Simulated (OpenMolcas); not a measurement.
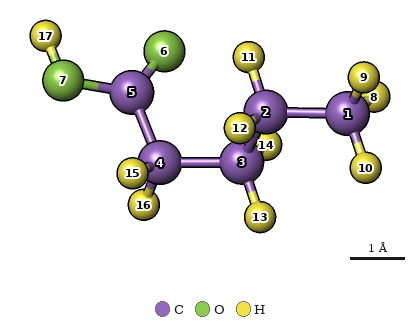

**Figure 1.** The input geometry (ball-and-stick view, seen at a tilt; atoms are numbered from 1 in the order of the input).

**Excited-state calculation of C5H10O2 (part 1 of 2)**

C5H10O2, computed with CASSCF/ANO-R1, sfX2C (OpenMolcas 26.06).

The geometry comes from this level: GFN2-xTB.

## Log
```
--- Start Module: gateway ---

                                              &GATEWAY

                       available to each process: 1.9 GB of memory, 1 thread

++    Symmetry information:
      ---------------------

                    Character Table for C1

                             E
                    a        1  x, y, xy, Rz, z, xz, Ry, yz, Rx, I
--

++    Basis set information:
      ----------------------

      Basis set label: C.ANO-R...3S2P1D.

      Electronic valence basis set:
      ------------------
      Associated Effective Charge   6.000000 au
      Associated Actual Charge      6.000000 au
      Nuclear Model: Finite nucleus - Gaussian distribution
        Gaussian exponent, Xi/bohr**(-2):  6.80775E+08

      Shell  nPrim  nBasis  Cartesian Spherical Contaminant
         s      12       3        X
         p       7       2        X
         d       3       1                 X

      Basis set label: O.ANO-R...3S2P1D.

      Electronic valence basis set:
      ------------------
      Associated Effective Charge   8.000000 au
      Associated Actual Charge      8.000000 au
      Nuclear Model: Finite nucleus - Gaussian distribution
        Gaussian exponent, Xi/bohr**(-2):  5.86314E+08

      Shell  nPrim  nBasis  Cartesian Spherical Contaminant
         s      13       3        X
         p       8       2        X
         d       4       1                 X

      Basis set label: H.ANO-R...2S1P.

      Electronic valence basis set:
      ------------------
      Associated Effective Charge   1.000000 au
      Associated Actual Charge      1.000000 au
      Nuclear Model: Finite nucleus - Gaussian distribution
        Gaussian exponent, Xi/bohr**(-2):  2.12482E+09

      Shell  nPrim  nBasis  Cartesian Spherical Contaminant
         s       7       2        X
         p       4       1        X
--

++    Molecular structure info:
      -------------------------

                    ************************************************
                    **** Cartesian Coordinates / bohr, angstrom ****
                    ************************************************

     Center  Label                x              y              z                     x              y              z
        1      C1              -2.712475      -1.341951       3.617522             -1.435380      -0.710130       1.914310
        2      C2              -1.480034       0.230112       1.544605             -0.783200       0.121770       0.817370
        3      C3              -0.512475      -1.426932      -0.610759             -0.271190      -0.755100      -0.323200
        4      C4               0.664768       0.138593      -2.730220              0.351780       0.073340      -1.444770
        5      C5               3.133865       1.325643      -1.949725              1.658370       0.701500      -1.031750
        6      O6               4.570114       0.528235      -0.383992              2.418400       0.279530      -0.203200
        7      O7               3.610719       3.434728      -3.274517              1.910710       1.817580      -1.732800
        8      H8              -1.363267      -2.679103       4.401172             -0.721410      -1.417720       2.329000
        9      H9              -3.385501      -0.133471       5.136824             -1.791530      -0.070630       2.718290
       10      H10             -4.311561      -2.397023       2.870570             -2.281580      -1.268450       1.519040
       11      H11              0.099626       1.292176       2.338687              0.052720       0.683790       1.237580
       12      H12             -2.850614       1.587049       0.805345             -1.508480       0.839830       0.426170
       13      H13             -2.073578      -2.536220      -1.378687             -1.097290      -1.342110      -0.729570
       14      H14              0.909903      -2.729256       0.119355              0.481500      -1.444260       0.063160
       15      H15             -0.607830       1.630512      -3.365753             -0.321650       0.862830      -1.781080
       16      H16              1.079903      -1.069679      -4.354949              0.571460      -0.566050      -2.304540
       17      H17              5.228456       4.146626      -2.785494              2.766780       2.194300      -1.474020

                    *************************************************
                    **** InterNuclear Distances / bohr, angstrom ****
                    *************************************************

     Atom centers         bohr        angstrom
   17 H17       7 O7      1.833853        0.970433
    9 H9        1 C1      2.054669        1.087284
    8 H8        1 C1      2.054858        1.087384
   10 H10       1 C1      2.056257        1.088124
   15 H15       4 C4      2.061367        1.090829
   14 H14       3 C3      2.062104        1.091218
   11 H11       2 C2      2.062491        1.091423
   13 H13       3 C3      2.063317        1.091860
   12 H12       2 C2      2.065496        1.093014
   16 H16       4 C4      2.066883        1.093747
    6 O6        5 C5      2.269402        1.200916
    7 O7        5 C5      2.535884        1.341932
    5 C5        4 C4      2.848632        1.507431
    2 C2        1 C1      2.878763        1.523376
    3 C3        2 C2      2.885752        1.527074
    4 C4        3 C3      2.885980        1.527195
    9 H9        8 H8      3.333294        1.763903
   10 H10       8 H8      3.333879        1.764213
   10 H10       9 H9      3.334241        1.764404
   16 H16      15 H15     3.334365        1.764470
   12 H12      11 H11     3.337965        1.766375
   14 H14      13 H13     3.344032        1.769586
   17 H17       5 C5      3.611616        1.911185
   16 H16       5 C5      3.967548        2.099536
   15 H15       5 C5      4.012277        2.123206
   14 H14       4 C4      4.050274        2.143313
   11 H11       3 C3      4.058011        2.147407
   13 H13       4 C4      4.059532        2.148212
   11 H11       1 C1      4.059798        2.148352
   14 H14       2 C2      4.062141        2.149593
   12 H12       1 C1      4.062815        2.149949
   13 H13       2 C2      4.068234        2.152817
   12 H12       3 C3      4.068947        2.153194
    8 H8        2 C2      4.078865        2.158442
    9 H9        2 C2      4.082528        2.160381
   10 H10       2 C2      4.083818        2.161063
   16 H16       3 C3      4.084392        2.161367
   15 H15       3 C3      4.116680        2.178453
    7 O7        6 O6      4.209902        2.227784
   17 H17       6 O6      4.392423        2.324370
    7 O7        4 C4      4.454144        2.357031
    6 O6        4 C4      4.572563        2.419696
   16 H16      13 H13     4.577479        2.422298
   15 H15       7 O7      4.589082        2.428438
   14 H14      11 H11     4.664107        2.468139
   12 H12       9 H9      4.691269        2.482513
   11 H11       9 H9      4.691284        2.482521
   11 H11       8 H8      4.707967        2.491349
   12 H12      10 H10     4.719359        2.497377
   13 H13      12 H12     4.730236        2.503133
   15 H15      12 H12     4.736035        2.506202
    5 C5        3 C3      4.760808        2.519311
    3 C3        1 C1      4.767136        2.522660
   16 H16      14 H14     4.775196        2.526925
    4 C4        2 C2      4.783584        2.531364
   13 H13      10 H10     4.804595        2.542482
   15 H15      13 H13     4.843398        2.563016
   14 H14       8 H8      4.848069        2.565488
   14 H14       6 O6      4.925622        2.606527
   14 H14       5 C5      5.066488        2.681070
   13 H13       1 C1      5.176541        2.739307
   15 H15       2 C2      5.180105        2.741193
   12 H12       4 C4      5.191931        2.747452
   14 H14       1 C1      5.223352        2.764079
   11 H11       4 C4      5.229145        2.767144
    8 H8        3 C3      5.235574        2.770547
   10 H10       3 C3      5.243452        2.774715
   11 H11       5 C5      5.253399        2.779979
   16 H16       7 O7      5.278452        2.793236
   11 H11       6 O6      5.289787        2.799235
    6 O6        3 C3      5.450395        2.884225
   16 H16       6 O6      5.522989        2.922640
--

            Nuclear Potential Energy            311.11411022 au

--- Stop Module: gateway /rc=_RC_ALL_IS_WELL_ ---

--- Start Module: seward ---

                                              &SEWARD

                       available to each process: 1.9 GB of memory, 1 thread

               SEWARD will generate:
                  Multipole Moment integrals up to order  2
                  Kinetic Energy integrals
                  Nuclear Attraction integrals (finite nuclei - Gaussian type)
                  One-Electron Hamiltonian integrals
                  Velocity integrals
                  Relativistic X2C integrals
                  Orbital angular momentum around (  1.1036   0.4662  -0.5510 )
                  Velocity quadrupole around (  1.1036   0.4662  -0.5510 )
                  Atomic mean-field integrals
                  RI decomposed two-electron repulsion integrals stored Cholesky style
                   - acCD auxiliary basis
                   - CD Threshold:   1.00E-04

                   Integrals are discarded if absolute value <: 1.00E-14
                   Integral cutoff threshold is set to       <: 1.00E-16

            Nuclear Potential Energy            311.11411022 au

      Basis set specifications :
      Symmetry species         a
      Basis functions          148

--- Stop Module: seward /rc=_RC_ALL_IS_WELL_ ---
--- Module seward spent 6 seconds ---

--- Start Module: rasscf ---

                                              &RASSCF

                       available to each process: 1.9 GB of memory, 1 thread

      Header of the ONEINT file:
      --------------------------

      OrdInt status: non-squared

      Cartesian coordinates in angstrom:
      -----------------------------------------------------
      No.  Label        X            Y            Z
      -----------------------------------------------------
       1   C1        -1.43538000  -0.71013000   1.91431000
       2   C2        -0.78320000   0.12177000   0.81737000
       3   C3        -0.27119000  -0.75510000  -0.32320000
       4   C4         0.35178000   0.07334000  -1.44477000
       5   C5         1.65837000   0.70150000  -1.03175000
       6   O6         2.41840000   0.27953000  -0.20320000
       7   O7         1.91071000   1.81758000  -1.73280000
       8   H8        -0.72141000  -1.41772000   2.32900000
       9   H9        -1.79153000  -0.07063000   2.71829000
      10   H10       -2.28158000  -1.26845000   1.51904000
      11   H11        0.05272000   0.68379000   1.23758000
      12   H12       -1.50848000   0.83983000   0.42617000
      13   H13       -1.09729000  -1.34211000  -0.72957000
      14   H14        0.48150000  -1.44426000   0.06316000
      15   H15       -0.32165000   0.86283000  -1.78108000
      16   H16        0.57146000  -0.56605000  -2.30454000
      17   H17        2.76678000   2.19430000  -1.47402000
      -----------------------------------------------------
      Nuclear repulsion energy =  311.11411022

++    Wave function specifications:
      -----------------------------

      Number of closed shell electrons          54
      Number of electrons in active shells       2
      Max number of holes in RAS1 space          0
      Max nr of electrons in RAS3 space          0
      Number of inactive orbitals               27
      Number of active orbitals                  2
      Number of secondary orbitals             119
      Spin quantum number                      0.0
      State symmetry                             1
--

++    Orbital specifications:
      -----------------------

      Symmetry species                           1
                                                 a
      Frozen orbitals                            0
      Inactive orbitals                         27
      Active orbitals                            2
      RAS1 orbitals                              0
      RAS2 orbitals                              2
      RAS3 orbitals                              0
      Secondary orbitals                       119
      Deleted orbitals                           0
      Number of basis functions                148
--

++    CI expansion specifications:
      ----------------------------

      Number of CSFs                             3
      Number of spin combinations                3
      Number of determinants                     4
      Number of root(s) required                 3
      Root chosen for geometry opt.              3
      CI roots used                              1     2     3
      weights                                0.333 0.333 0.333
      highest root included in the CI            3
      max. size of the explicit Hamiltonian      3
--

++    Optimization specifications:
      ----------------------------

      RASSCF algorithm: LK RI/DF
      Maximum number of macro iterations       200
      Maximum number of SX iterations          100
      Threshold for RASSCF energy            1.000E-08
      Threshold for max MO rotation          1.000E-01
      Threshold for max BLB element          1.000E-04
      Level shift parameter                  5.000E-01
      Make Quasi-Newton update
--

      The MO-coefficients are taken from the file:
      step1.ScfOrb
      Title: SCF orbitals

      Total molecular charge    0.00

      ************************************************************************************************************************
      *                                            Wave function control section                                             *
      ************************************************************************************************************************

                                         RASSCF iterations: Energy and convergence statistics
                                         ----------------------------------------------------
```

Time and hardware: the OpenMolcas run behind this (17 atoms in its input) took 30 s of wall time on one thread of Arm Neoverse V2. Launch command: `pymolcas step2.inp > step2.log`. The host was shared, so the time is rough.
